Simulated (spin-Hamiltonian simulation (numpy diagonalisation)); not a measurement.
# A boron centre at 3.5, 9.6 and 24 GHz

Powder spectra of a spin-1/2 centre with a boron nucleus, simulated with one spin Hamiltonian at three microwave frequencies and drawn against g in place of the field. Parameters: spin S = 1/2; g = 2.0068; A⊥(¹¹B) = 87.4 MHz and A∥(¹¹B) = 118 MHz. The lines are 0.085 mT wide (peak to peak).

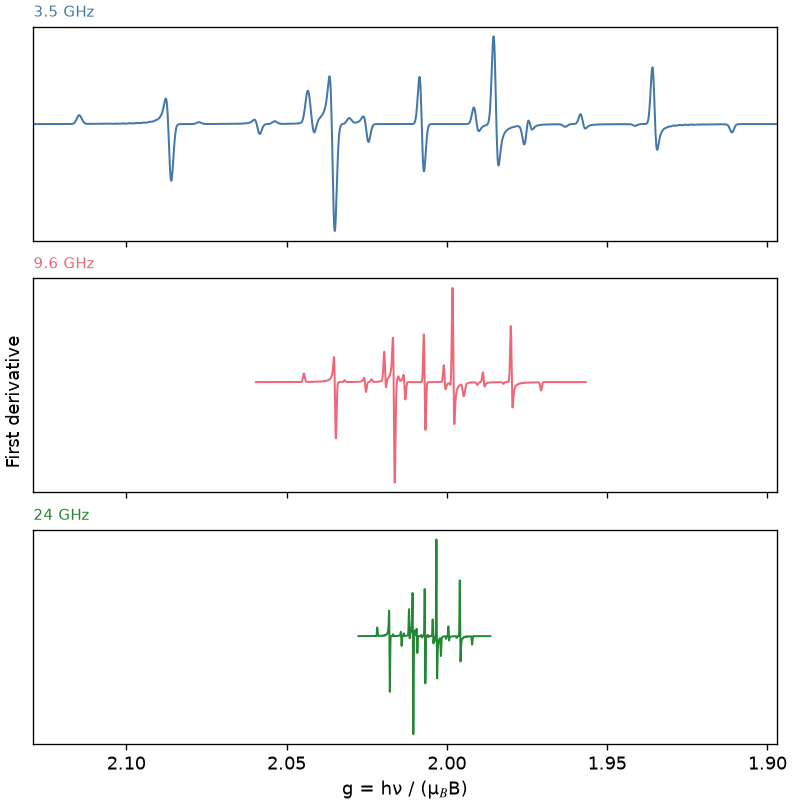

The hyperfine splitting by ¹¹B is about the same in field at each frequency, so on the g scale it shrinks as the frequency grows. A fifth of natural boron is ¹⁰B, whose spin of 3 adds seven lines of its own.
